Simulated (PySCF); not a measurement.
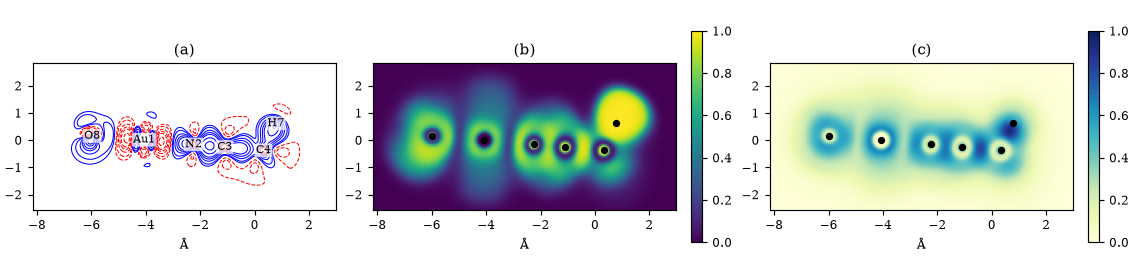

Figure 1: Au(NCMe)(OH) (C2H4AuNO). Three fields in the plane of Au1, N2, C3, C4, H7 and O8. (a): solid blue lines positive, dashed red lines negative.

Method: PBE0/def2-SVPD; geometry: GFN2-xTB; program: PySCF. Core potentials replace the inner electrons of Au; spin–orbit coupling isn't included. This is a single-reference result, which may miss multireference character in this system. No frequency check shows the geometry to be a minimum. GFN2-xTB bond lengths at metals and heavier atoms can be off by up to 0.1 Å and shapes distorted, which carries into these values.

Input script:

```python
import numpy as np
from pyscf import gto, scf, dft
from pyscf.scf import atom_ks, atom_hf
from scipy.linalg import block_diag

def solve(mol, dm0=None, hcore=None):
    mf = (dft.UKS if mol.spin else dft.RKS)(mol, xc='pbe0')
    mf.grids.level = 3
    mf = mf.density_fit(auxbasis='def2-universal-jkfit')
    mf.conv_tol, mf.max_cycle = 1e-8, 80
    if hcore is not None:
        mf.get_hcore = lambda *args: hcore
    mf.kernel(dm0)
    if not mf.converged:
        mf = mf.newton().run(mf.mo_coeff, mf.mo_occ, max_cycle=30)
    assert mf.converged, 'SCF not converged'
    return mf

mol = gto.M(atom='''
Au    -0.48829     0.00269    -0.00185
N      1.33681     0.00294    -0.00696
C      2.48800    -0.00424     0.00000
C      3.91608    -0.01160     0.00740
H      4.28539     1.00556     0.14024
H      4.28852    -0.40806    -0.93749
H      4.27674    -0.63408     0.82652
O     -2.40498     0.08430     0.01388
H     -2.81772    -0.77605     0.01005
''', basis='def2-svpd', ecp={'Au': 'def2-svpd'}, charge=0, spin=0, verbose=4)
mf = solve(mol)
mf.analyze()
# spherically averaged free atoms, for the promolecule
atom_ks.AtomSphAverageRKS.init_guess_by_vsap = lambda self, mol=None: self.init_guess_by_minao(mol)  # core potentials
atm = atom_ks.get_atm_nrks(mol, xc='pbe0')
pro = block_diag(*[(atm[a[0]][2] * atm[a[0]][3]) @ atm[a[0]][2].T for a in mol._atom])
np.savez('result.npz', e=mf.e_tot, c=mf.mo_coeff, occ=mf.mo_occ, eps=mf.mo_energy, pro=pro, dip=mf.dip_moment(verbose=0), s2=mf.spin_square()[0])
```

Command:

```sh
OMP_NUM_THREADS=1 python input.py
```

The run took 15 s on 1 thread of Intel(R) Xeon(R) Platinum 8488C (Sapphire Rapids) (shared host), peak memory 0.59 GiB.

Partitions, critical points and surface values were worked out afterwards from this run's density.

Q: The panels show, in some order, the localised orbital locator (LOL), electron localisation function (ELF) and deformation density. Which is which?

A: (a) is the deformation density: it has both signs, with gains where valence electrons gather and losses around them. (b) is the electron localisation function (ELF): it runs from 0 to 1 and is close to 1 over wide basins that fill the valence regions. (c) is the localised orbital locator (LOL): it runs from 0 to 1, peaks where electrons are localised, as in bonds, and fades smoothly outside.
